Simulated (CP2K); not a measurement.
Consider cyanocyclopropane at its PBE geometry (Å).

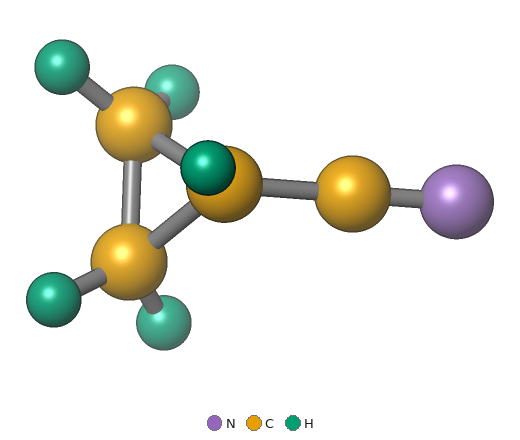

The molecule (nitrogen purple, carbon orange, hydrogen teal).

```xyz
10

N     2.8002   -0.3582   -0.0798
C     1.6824   -0.2242    0.2251
C     0.3040   -0.0571    0.5896
C    -0.7821   -0.6469   -0.3046
C    -0.5893    0.8401   -0.2612
H     0.1196   -0.0630    1.6637
H    -0.4500   -1.1812   -1.1919
H    -1.6432   -1.0785    0.2017
H    -0.1265    1.3224   -1.1194
H    -1.3151    1.4466    0.2768
```

Method: CP2K XAS_TDP, all-electron GAPW, PBEh(45%), aug-cc-pVDZ, TDA, GW2X-corrected core level, no relativity.

Q: Where do the N K-edge lines lie, and how strong are they?

Leading lines: N1 400.94 eV. The leading line of an atom is its first one with 35 % of the strongest within 2.5 eV of its lowest line over the strength cut. Core ionisation energies at this level: N1 405.93 eV.

The first six lines of each atom with a strength over 0.0015:

```csv
atom,energy (eV),states,"strength, one atom",above the computed threshold
N1 (bonded to C),400.94,1,0.0542,
,401.28,1,0.0514,
,406.07,1,0.0041,yes
,406.95,1,0.0053,yes
,407.48,1,0.0024,yes
,407.66,1,0.0023,yes
```

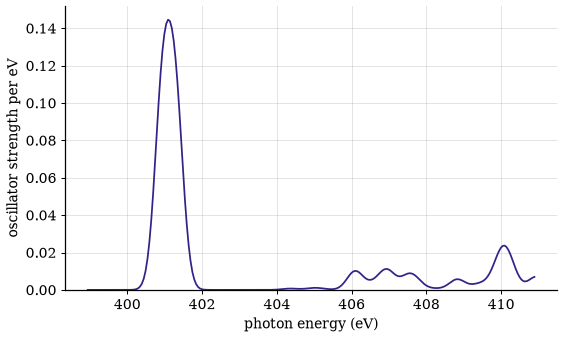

All atoms added, broadened by 0.5 eV.

Lines are vertical, at one geometry, with no vibrational structure. GW2X ionisation energies and lines can be off by 1 to 2 eV either way, and a good line position may hide errors that cancel. These values hold no scalar relativity, about 0.2 eV for N 1s. Rydberg lines, and the discretised continuum above threshold, depend on the basis and the box.

Measured cost: 18 s on 2 threads of Arm Neoverse V1, shared host (CP2K, core-level spectrum, PBEh(45%), all-electron, C4H5N, 10 atoms, basis aug-cc-pVDZ).

[Banner, clock and machine lines of the logs are left out without a mark of their own.]

[Logs are printed without paths, hosts, clocks, repeated set-up lines and the standing remarks that a program may print on its own settings, such as how far it seeks lower states.]

[Hosts, paths, dates, database ids (printed as entryN), source tags and the programs' standing remarks are cut or masked in the printed files.]
